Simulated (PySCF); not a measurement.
## Si2H6: single-point calculation

The run: single-point calculation of Si2H6. Method and program: RPA (BLYP)/6-31G*, RKS (PySCF 2.14.0).

The geometry comes from this level: PBE0-D4/def2-TZVP.

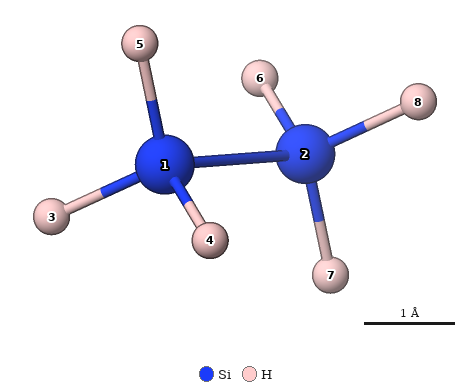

Figure 1. The input geometry (ball-and-stick view, seen at a tilt; atoms are numbered from 1 in the order of the input).

### Results in brief

| quantity | value |
| --- | --- |
| outcome | converged |
| total energy | −581.626561 hartree |
| SCF energy | −582.502215 hartree |
| correlation energy | −0.344409 hartree |
| basis functions | 48 |
| HOMO of the SCF reference | −7.02 eV |
| LUMO of the SCF reference | 0.09 eV |
| hardware | 1 thread of Arm Neoverse V1, 24 GiB of memory available, shared host |
| wall time | 6 s |
| peak memory | 0.28 GiB |

### Input file (calc.py)
```python
from pyscf import gto, dft
from pyscf.gw.rpa import RPA

molecule = gto.M(
    atom=[
    ('Si', (-0.340500, 0.490200, -1.004900)),
    ('Si', (0.363500, -0.504400, 0.991000)),
    ('H', (0.833900, 0.948200, -1.794900)),
    ('H', (-1.112900, -0.483900, -1.821900)),
    ('H', (-1.208000, 1.664100, -0.717900)),
    ('H', (1.139000, 0.468600, 1.806300)),
    ('H', (1.228100, -1.680500, 0.704000)),
    ('H', (-0.811000, -0.959200, 1.782600)),
],
    max_memory=1860,
    verbose=3,
    spin=0,
    basis='6-31g*',
    charge=0,
)

mf = dft.RKS(molecule)
mf.xc = 'blyp'
mf.conv_tol = 1e-10
mf.grids.level = 4
mf.kernel()
if not mf.converged:
    mf = mf.newton().run(mf.mo_coeff, mf.mo_occ)

rpa = RPA(mf, frozen=10)
rpa.kernel()
e_exx = mf.to_hf().energy_tot(mf.make_rdm1())
energy = e_exx + rpa.e_corr
print('Final energy', energy)
```

Launch command:
```bash
OMP_NUM_THREADS=1 python calc.py
```

### What the program printed
```
converged SCF energy = -582.502214942646
E(RPA) = -581.625865340782  E_corr = -0.344408606123652  E_hf = -581.281456734658
Final energy -581.626561116849
```

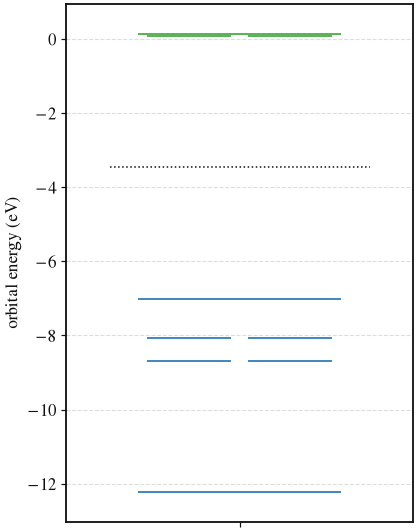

Figure 2. Orbital energies near the frontier (SCF reference); the dotted line parts filled from empty levels, and levels within 0.02 eV of each other stand side by side. Highest filled −7.02 eV, lowest empty 0.09 eV, 7.11 eV apart.
